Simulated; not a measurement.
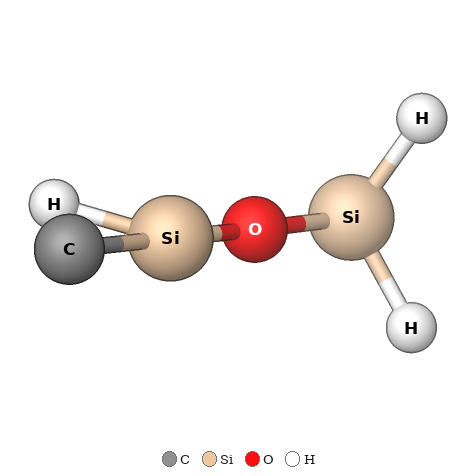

Starting geometry of the run.

The calculation was set up as follows.

```yaml
crystal:
  periodic: [false, false, false]
  atoms:
    - {symbol: C, position_ang: [0.069107, -3.444350, 1.680354]}
    - {symbol: Si, position_ang: [0.030688, -1.775935, 0.873492]}
    - {symbol: O, position_ang: [-0.005227, -0.393244, 0.200130]}
    - {symbol: Si, position_ang: [-0.019128, 1.172862, -0.575879]}
    - {symbol: H, position_ang: [-1.221032, 1.116980, -1.424619]}
    - {symbol: H, position_ang: [0.306329, -2.051420, 2.238970]}
    - {symbol: H, position_ang: [1.254850, 1.215863, -1.311597]}
basis:
  gaussian: {orbitals: def2-SVP}
total_charge: 1
hamiltonian: {xc: pbe, dispersion: d4}
relax: {f_tol: 0.03, max_steps: 250}
```

It was started with:

```sh
dft run in.yaml --threads 2 --pin off --events-out ev --progress --plain --max-ram 4352MiB
```

Result (its end):

```
mean field -18857.87087745 eV, -693.0139724225 hartree, gradient 1.0e-5 eV, S^2 0.000000; 2 other end points of the search recorded, 0 dependent functions left out
the calculation of the forces begins
reference -18857.87091132 eV, -693.0139736669 hartree; 22, 22 occupied and 57, 57 virtual orbitals, 867 factors
Total energy: -18858.01642114 eV, -693.0193210542 hartree
Atom 0 at    -0.144055    -2.652015     1.706750 Å, force    -0.001988     0.002895     0.001013 eV/Å
Atom 1 at     0.894178    -1.384969     1.242370 Å, force    -0.001477    -0.001792     0.000597 eV/Å
Atom 2 at     0.397233    -0.207700     0.107766 Å, force     0.003519     0.003318    -0.001330 eV/Å
Atom 3 at    -0.080824     0.891035    -0.956926 Å, force    -0.000874    -0.001274    -0.000546 eV/Å
Atom 4 at    -1.454804     0.753900    -1.508765 Å, force     0.001363     0.000234     0.000470 eV/Å
Atom 5 at    -0.089350    -3.517586     2.394039 Å, force     0.001456    -0.001788    -0.001005 eV/Å
Atom 6 at     0.893210     1.958091    -1.304383 Å, force    -0.001999    -0.001593     0.000801 eV/Å
Dipole moment:    -0.121737     0.696222    -0.587097 e Å
```

The run behind this (7 atoms in its input) needed 28 s (wall time) on 2 threads of Arm Neoverse V2. The host was shared with other jobs. The program was a development build.
